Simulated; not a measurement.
Geometry relaxation of ZrC (part 1 of 3)

- system: ZrC (2 atoms in the cell)
- method: DFT r2SCAN, scalar-relativistic, plane waves, PAW, no spin polarisation

The structure was built on a prototype by a generator; it need not be a known phase. It belongs to a series of runs on one base structure; here: CuPt (L1_1) type (R-3m, No. 166). Figures and captions count atoms from 1; the log counts them from 0 in places.

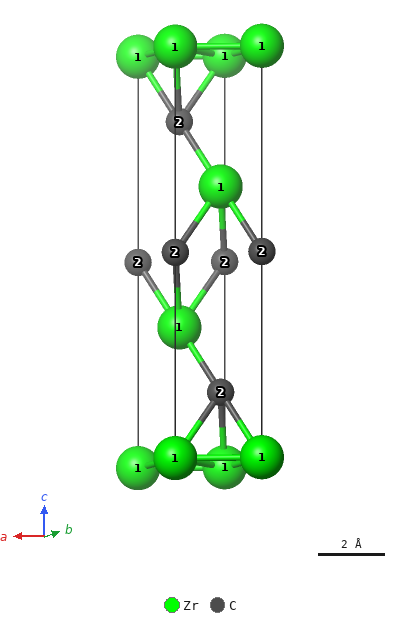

*The structure as given in the input (ball-and-stick view of the cell 3 times as large as that of the calculation, set on its symmetry axes, seen at an oblique angle; atoms are numbered from 1 in the order of the input).*

**Key numbers**

| quantity | value |
| --- | --- |
| outcome | converged |
| space group (tolerance 0.01 Å) | R-3m (166) → Fm-3m (225) |
| electrons treated | 16 |
| free energy | −4448.7019 eV |
| Fermi energy | 14.680 eV |
| gap on the k-point mesh | none (metallic) |
| pressure | 0.02 GPa |
| final volume | 26.14 Å³ |
| largest force (length of the vector) at the end | under 0.001 eV/Å |
| final cell | a = 3.331 Å, b = 3.331 Å, c = 3.331 Å, α = 60.00°, β = 60.00°, γ = 60.00° |
| hardware | 1 thread of Intel Xeon (Granite Rapids), 192 GiB of memory available, shared host |
| wall time | 16 s |
| peak memory | 0.41 GiB |

**The input**
```yaml
crystal:
  lattice:
    - [1.3272762782, 0.7663033165, 4.2276207379]
    - [-1.3272762782, 0.7663033165, 4.2276207379]
    - [0.0, -1.532606633, 4.2276207379]
  atoms:
    - { symbol: Zr, position: [0.0, 0.0, 0.0] }
    - { symbol: C, position: [0.5, 0.5, 0.5] }
basis:
  ecutwfc: 500
kpoints:
  mp_grid: { grid: [6, 6, 6] }
hamiltonian:
  xc: r2scan
scf:
  occupations: { method: gaussian, width: 0.1 }
  lower_state_search: "off"
output:
  forces: true
  stress: true
  eigenvalues: true
relax:
  adjacent_minimum: "off"
  f_tol: 0.04
  max_steps: 70
  cell: { stress_tol: 0.4 }
```

Launched with:
```bash
dft run input.yaml --threads 1 --pin off --max-ram 2560MiB --backend cpu --events-out ev --progress --plain --runs-dir out
```

**Log**
```
basis.fft_grid_basis auto: the FFT boxes are laid along the combinations [[1, 0, -1], [0, 1, -1], [0, 0, 1]] of the cell's own vectors, 2.655, 2.655 and 4.497 Å long. The dense box has 20×20×36 points. Along the cell's own vectors, as sized, it would have 36×36×36, 3.24 times as many. Of the 12 symmetry operations that the crystal satisfies within crystal.symmetry.tolerance (time reversal apart; of a slab, those that keep its plane) the dense box along the cell's own vectors carries 12, and the one as laid loses 8 of those. basis.fft_grid_basis: typed keeps the cell's own vectors: state it where this run's energies or levels are differenced outside the engine with another run's, or held beside a run that keeps those vectors.
Engine: dft, x86_64-unknown-linux-gnu
Pseudopotentials: kind: paw
Pseudopotential: Zr, paw, valence charge 12, recommended cutoff 500 eV (meta_gga), Zr.paw
Pseudopotential: C, paw, valence charge 4, recommended cutoff 500 eV (meta_gga), C.paw
Functional definition: r2SCAN
  parameter k0 = 0.174
  parameter k1 = 0.065
  parameter a1 = 4.9479
  exchange = r2scan_x(k0 = k0, k1 = k1, a1 = a1)
  correlation = r2scan_c
Crystal: 2 atoms, lattice volume = 25.799 Å³
Basis set: ecut = 500 eV, 663 PW (Γ), FFT grids on a1−a3, a2−a3, a3, exchange–correlation on 80×80×144 points (64 copies of the dense FFT grid, shifted against one another)
Bands: 12, of which v1, the nominal top of the filled ones, is band 8 counted from 1 (7 counted from 0)
Symmetry: 12 space group operations
Space group: R-3m (ITA 166), of the structure as read, at distance tolerance 3.0e-5 Å
k-points: 32 of 216
Non-local potential: Zr, projectors of the file, l = 0: 3, l = 1: 2, l = 2: 2, l = 3: 2
Non-local potential: C, projectors of the file, l = 0: 2, l = 1: 2, l = 2: 1
PAW form: soft (Blöchl's): semilocal exchange-correlation on the pseudo side does not see the compensation charge
PAW frozen core: Zr, regenerated for the run's functional (the file was generated under x = pbe(κ = 0.804, μ = 0.2195149727645171), c = pbe(β = 0.06672455060314922))
PAW frozen core: C, regenerated for the run's functional (the file was generated under x = pbe(κ = 0.804, μ = 0.2195149727645171), c = pbe(β = 0.06672455060314922))
PAW one-centre angular grid: Zr, 590 points (default); XC on 160 Gauss nodes
PAW one-centre angular grid: C, 302 points (default); XC on 239 of its mesh's 2573 points in the sphere
Initial density: superposition of atomic densities (neutral atoms: chi_scale 0, normalization atom), corrected by the library's trained network
Initial wavefunctions: pseudopotential atomic-orbital guess
Functional: x = r2scan, c = r2scan; τ floored in thin density (d = 2e-4 eV/Å³)
SCF iter   1: F=-4443.282802 eV  HF=-4443.264010 eV  |F-HF|=1.88e-2  |Δ(HF+E_count)|=         —  Δρ=1.46e-2  dr2=8.43e-2  dr2_τ=4.58e-2  ethr=1.77e-3  ⟨swp⟩=5.0  Hψ=2221  notcnv=0
preconditioner: auto → none  [metal: Δε(μ)=0.088 eV  Ē_g=7.896 eV  σ=0.100 eV  W_gap=0.41  n_scr=2 (ndim 8)  ℏωp=20.7 eV  f_vac=0.000  D(μ)=1.56/eV (n_scr^D=16)  sad-step TF]
SCF iter   2: F=-4443.345589 eV  HF=-4443.343934 eV  |F-HF|=1.66e-3  |Δ(HF+E_count)|=   7.99e-2  Δρ=7.49e-3  dr2=9.16e-3  dr2_τ=3.25e-3  ethr=5.27e-4  ⟨swp⟩=2.3  Hψ=918  notcnv=0  defer=4
SCF iter   3: F=-4443.344103 eV  HF=-4443.348109 eV  |F-HF|=4.01e-3  |Δ(HF+E_count)|=   4.18e-3  Δρ=4.16e-3  dr2=6.49e-3  dr2_τ=4.49e-4  ethr=5.72e-5  ⟨swp⟩=2.1  Hψ=645  notcnv=0  defer=4
SCF iter   4: F=-4443.348505 eV  HF=-4443.348483 eV  |F-HF|=2.15e-5  |Δ(HF+E_count)|=   3.75e-4  Δρ=3.89e-4  dr2=3.66e-5  dr2_τ=7.64e-6  ethr=4.05e-5  ⟨swp⟩=1.2  Hψ=527  notcnv=0  defer=4
SCF iter   5: F=-4443.348519 eV  HF=-4443.348512 eV  |F-HF|=6.25e-6  |Δ(HF+E_count)|=   2.89e-5  Δρ=2.09e-4  dr2=6.47e-6  dr2_τ=3.37e-7  ethr=2.29e-7  ⟨swp⟩=2.1  Hψ=523  notcnv=0  defer=4
SCF iter   6: F=-4443.348520 eV  HF=-4443.348521 eV  |F-HF|=9.38e-7  |Δ(HF+E_count)|=   8.80e-6  Δρ=6.01e-5  dr2=1.58e-6  dr2_τ=1.23e-7  ethr=4.04e-8  ⟨swp⟩=2.1  Hψ=541  notcnv=0  defer=4
SCF iter   7: F=-4443.348521 eV  HF=-4443.348521 eV  |F-HF|=3.79e-8  |Δ(HF+E_count)|=   1.45e-7  Δρ=1.16e-5  dr2=6.26e-8  dr2_τ=1.61e-9  ethr=6.25e-10  ⟨swp⟩=3.6  Hψ=1585  notcnv=0
SCF 1 converged in 7 iterations: F = -4443.348521 eV  dr2 = 6.26e-8
  greatest PAW one-centre occupation: 0.989 electrons in one spin orbital (limit 2), on the Zr atom at site 0 (counted from 0), in its partial waves of l = 1
relax step   1: F+E_penalty+E_count = -4443.34852129 eV  Δ(F+E_penalty+E_count) = +0.000e0 eV  max|allowed force component| = 1.262e-29 eV/Å  Δτ_max = 0.0000 Å  P = +8.867 GPa  Ω = 25.799 Å³  (7 SCF iters, dr2 threshold 1.00e-7 eV, accepted)
Crystal: 2 atoms, lattice volume = 26.220 Å³
Basis set: ecut = 500 eV, 651 PW (Γ), FFT grids on a1−a3, a2−a3, a3, exchange–correlation on 80×80×144 points (64 copies of the dense FFT grid, shifted against one another)
Initial density: handed on by an earlier stage of this run
Initial wavefunctions: those handed on with the density
iter 1 solved again at ethr=3.02e-3 eV; its pass at ethr=3.10e-3 eV (dr2=4.84e-1 eV) is discarded
SCF iter   1: F=-4443.755187 eV  HF=-4444.117968 eV  |F-HF|=3.63e-1  |Δ(HF+E_count)|=         —  Δρ=2.64e-2  dr2=4.87e-1  dr2_τ=8.38e-2  ethr=3.02e-3  ⟨swp⟩=1.0  Hψ=3193  notcnv=0
preconditioner: auto → none  [metal: Δε(μ)=0.061 eV  Ē_g=8.028 eV  σ=0.100 eV  W_gap=0.33  n_scr=2 (ndim 8)  ℏωp=20.5 eV  f_vac=0.000  D(μ)=2.26/eV (n_scr^D=28)]
SCF iter   2: F=-4443.041925 eV  HF=-4444.341944 eV  |F-HF|=1.30e0  |Δ(HF+E_count)|=   2.24e-1  Δρ=4.74e-2  dr2=1.49e0  dr2_τ=9.55e-2  ethr=3.02e-3  ⟨swp⟩=2.6  Hψ=829  notcnv=0  recentre
SCF iter   3: F=-4444.098937 eV  HF=-4444.097834 eV  |F-HF|=1.10e-3  |Δ(HF+E_count)|=   2.44e-1  Δρ=4.59e-3  dr2=3.70e-3  dr2_τ=3.05e-4  ethr=3.02e-3  ⟨swp⟩=2.1  Hψ=880  notcnv=0  defer=2
SCF iter   4: F=-4444.098900 eV  HF=-4444.099708 eV  |F-HF|=8.08e-4  |Δ(HF+E_count)|=   1.87e-3  Δρ=2.02e-3  dr2=1.65e-3  dr2_τ=9.40e-5  ethr=2.31e-5  ⟨swp⟩=2.1  Hψ=659  notcnv=0  defer=2
SCF iter   5: F=-4444.099890 eV  HF=-4444.099864 eV  |F-HF|=2.57e-5  |Δ(HF+E_count)|=   1.57e-4  Δρ=3.74e-4  dr2=1.61e-5  dr2_τ=1.02e-6  ethr=1.03e-5  ⟨swp⟩=2.3  Hψ=589  notcnv=0  defer=2
SCF iter   6: F=-4444.099898 eV  HF=-4444.099898 eV  |F-HF|=8.07e-7  |Δ(HF+E_count)|=   3.40e-5  Δρ=8.26e-5  dr2=1.60e-6  dr2_τ=1.54e-7  ethr=1.01e-7  ⟨swp⟩=2.0  Hψ=619  notcnv=0  defer=2
SCF iter   7: F=-4444.099898 eV  HF=-4444.099898 eV  |F-HF|=2.20e-9  |Δ(HF+E_count)|=   1.33e-8  Δρ=8.24e-6  dr2=1.51e-8  dr2_τ=1.25e-9  ethr=1.25e-9  ⟨swp⟩=6.4  Hψ=1895  notcnv=0
SCF 2 converged in 7 iterations: F = -4444.099898 eV  dr2 = 1.51e-8
  greatest PAW one-centre occupation: 0.989 electrons in one spin orbital (limit 2), on the Zr atom at site 0 (counted from 0), in its partial waves of l = 0
relax step   2: F+E_penalty+E_count = -4444.09989838 eV  Δ(F+E_penalty+E_count) = -7.514e-1 eV  max|allowed force component| = 5.259e-31 eV/Å  Δτ_max = 0.0000 Å  P = +4.036 GPa  Ω = 26.220 Å³  energy of the carried Pulay correction = -1.165e-4 eV  (7 SCF iters, dr2 threshold 2.00e-7 eV, accepted)
Crystal: 2 atoms, lattice volume = 26.036 Å³
Basis set: ecut = 500 eV, 655 PW (Γ), FFT grids on a1−a3, a2−a3, a3, exchange–correlation on 80×80×144 points (64 copies of the dense FFT grid, shifted against one another)
SCF iter   1: F=-4444.232022 eV  HF=-4444.734302 eV  |F-HF|=5.02e-1  |Δ(HF+E_count)|=         —  Δρ=3.29e-2  dr2=6.55e-1  dr2_τ=7.01e-2  ethr=3.10e-3  ⟨swp⟩=6.1  Hψ=2437  notcnv=0
preconditioner: auto → none  [insulator: Δε(μ)=0.137 eV  Ē_g=8.210 eV  σ=0.100 eV  W_gap=0.63  n_scr=2 (ndim 8)  ℏωp=20.6 eV  f_vac=0.000  D(μ)=0.88/eV (n_scr^D=2)  ε∞_Penn≈7.3]
SCF iter   2: F=-4443.398700 eV  HF=-4444.991526 eV  |F-HF|=1.59e0  |Δ(HF+E_count)|=   2.57e-1  Δρ=5.52e-2  dr2=1.84e0  dr2_τ=1.32e-1  ethr=3.10e-3  ⟨swp⟩=2.6  Hψ=1008  notcnv=0  defer=4  recentre
SCF iter   3: F=-4444.676981 eV  HF=-4444.676178 eV  |F-HF|=8.02e-4  |Δ(HF+E_count)|=   3.15e-1  Δρ=5.02e-3  dr2=3.76e-3  dr2_τ=3.02e-4  ethr=3.10e-3  ⟨swp⟩=2.1  Hψ=772  notcnv=0  defer=4
SCF iter   4: F=-4444.672515 eV  HF=-4444.678175 eV  |F-HF|=5.66e-3  |Δ(HF+E_count)|=   2.00e-3  Δρ=3.97e-3  dr2=7.73e-3  dr2_τ=3.50e-4  ethr=2.35e-5  ⟨swp⟩=2.4  Hψ=883  notcnv=0  defer=4
SCF iter   5: F=-4444.677578 eV  HF=-4444.677551 eV  |F-HF|=2.73e-5  |Δ(HF+E_count)|=   6.24e-4  Δρ=7.15e-4  dr2=6.28e-5  dr2_τ=1.76e-6  ethr=2.35e-5  ⟨swp⟩=2.2  Hψ=594  notcnv=0  defer=4
SCF iter   6: F=-4444.677581 eV  HF=-4444.677603 eV  |F-HF|=2.21e-5  |Δ(HF+E_count)|=   5.21e-5  Δρ=2.63e-4  dr2=2.84e-5  dr2_τ=1.61e-6  ethr=3.92e-7  ⟨swp⟩=2.1  Hψ=543  notcnv=0  defer=4
SCF iter   7: F=-4444.677597 eV  HF=-4444.677600 eV  |F-HF|=2.87e-6  |Δ(HF+E_count)|=   2.97e-6  Δρ=8.83e-5  dr2=3.73e-6  dr2_τ=1.61e-7  ethr=1.78e-7  ⟨swp⟩=1.3  Hψ=389  notcnv=0  defer=4
SCF iter   8: F=-4444.677599 eV  HF=-4444.677599 eV  |F-HF|=3.07e-8  |Δ(HF+E_count)|=   4.91e-7  Δρ=9.33e-6  dr2=4.16e-8  dr2_τ=2.10e-9  ethr=1.25e-9  ⟨swp⟩=4.5  Hψ=1534  notcnv=0
SCF 3 converged in 8 iterations: F = -4444.677599 eV  dr2 = 4.16e-8
relax step   3: F+E_penalty+E_count = -4444.67759911 eV  Δ(F+E_penalty+E_count) = -5.777e-1 eV  max|allowed force component| = 2.367e-29 eV/Å  Δτ_max = 0.0000 Å  P = +4.521 GPa  Ω = 26.036 Å³  energy of the carried Pulay correction = +3.825e-5 eV  (8 SCF iters, dr2 threshold 2.00e-7 eV, accepted)
Crystal: 2 atoms, lattice volume = 25.870 Å³
Basis set: ecut = 500 eV, 661 PW (Γ), FFT grids on a1−a3, a2−a3, a3, exchange–correlation on 80×80×144 points (64 copies of the dense FFT grid, shifted against one another)
SCF iter   1: F=-4444.895292 eV  HF=-4445.489392 eV  |F-HF|=5.94e-1  |Δ(HF+E_count)|=         —  Δρ=3.93e-2  dr2=8.02e-1  dr2_τ=8.18e-2  ethr=3.10e-3  ⟨swp⟩=5.8  Hψ=2427  notcnv=0
preconditioner: auto → none  [metal: Δε(μ)=0.093 eV  Ē_g=8.437 eV  σ=0.100 eV  W_gap=0.49  n_scr=2 (ndim 8)  ℏωp=20.6 eV  f_vac=0.000  D(μ)=1.27/eV (n_scr^D=14)]
SCF iter   2: F=-4444.343824 eV  HF=-4445.714345 eV  |F-HF|=1.37e0  |Δ(HF+E_count)|=   2.25e-1  Δρ=5.53e-2  dr2=1.61e0  dr2_τ=1.41e-1  ethr=3.10e-3  ⟨swp⟩=2.4  Hψ=1015  notcnv=0  defer=3
SCF iter   3: F=-4445.299847 eV  HF=-4445.438709 eV  |F-HF|=1.39e-1  |Δ(HF+E_count)|=   2.76e-1  Δρ=1.90e-2  dr2=1.69e-1  dr2_τ=7.91e-4  ethr=3.10e-3  ⟨swp⟩=2.0  Hψ=750  notcnv=0  defer=3
SCF iter   4: F=-4445.403624 eV  HF=-4445.417186 eV  |F-HF|=1.36e-2  |Δ(HF+E_count)|=   2.15e-2  Δρ=6.67e-3  dr2=1.92e-2  dr2_τ=1.01e-3  ethr=1.05e-3  ⟨swp⟩=2.0  Hψ=820  notcnv=0  defer=3
SCF iter   5: F=-4445.414633 eV  HF=-4445.415401 eV  |F-HF|=7.68e-4  |Δ(HF+E_count)|=   1.78e-3  Δρ=1.83e-3  dr2=1.24e-3  dr2_τ=8.74e-6  ethr=1.20e-4  ⟨swp⟩=1.7  Hψ=576  notcnv=0  defer=3
SCF iter   6: F=-4445.415186 eV  HF=-4445.415310 eV  |F-HF|=1.24e-4  |Δ(HF+E_count)|=   9.15e-5  Δρ=6.41e-4  dr2=1.72e-4  dr2_τ=6.58e-6  ethr=7.73e-6  ⟨swp⟩=1.8  Hψ=542  notcnv=0  defer=3
SCF iter   7: F=-4445.415292 eV  HF=-4445.415292 eV  |F-HF|=1.11e-8  |Δ(HF+E_count)|=   1.76e-5  Δρ=3.29e-5  dr2=1.33e-7  dr2_τ=3.48e-8  ethr=1.25e-9  ⟨swp⟩=6.4  Hψ=2320  notcnv=0
SCF iter   8: F=-4445.415292 eV  HF=-4445.415292 eV  |F-HF|=4.55e-8  |Δ(HF+E_count)|=   4.71e-8  Δρ=1.27e-5  dr2=6.04e-8  dr2_τ=4.25e-9  ethr=8.33e-10  ⟨swp⟩=2.9  Hψ=1468  notcnv=0
SCF 4 converged in 8 iterations: F = -4445.415292 eV  dr2 = 6.04e-8
relax step   4: F+E_penalty+E_count = -4445.41529225 eV  Δ(F+E_penalty+E_count) = -7.377e-1 eV  max|allowed force component| = 9.992e-30 eV/Å  Δτ_max = 0.0000 Å  P = +4.940 GPa  Ω = 25.870 Å³  energy of the carried Pulay correction = +1.864e-4 eV  (8 SCF iters, dr2 threshold 2.00e-7 eV, accepted)
Crystal: 2 atoms, lattice volume = 25.338 Å³
Basis set: ecut = 500 eV, 637 PW (Γ), FFT grids on a1−a3, a2−a3, a3, exchange–correlation on 80×80×144 points (64 copies of the dense FFT grid, shifted against one another)
iter 1 solved again at ethr=2.67e-3 eV; its pass at ethr=3.10e-3 eV (dr2=4.28e-1 eV) is discarded
```
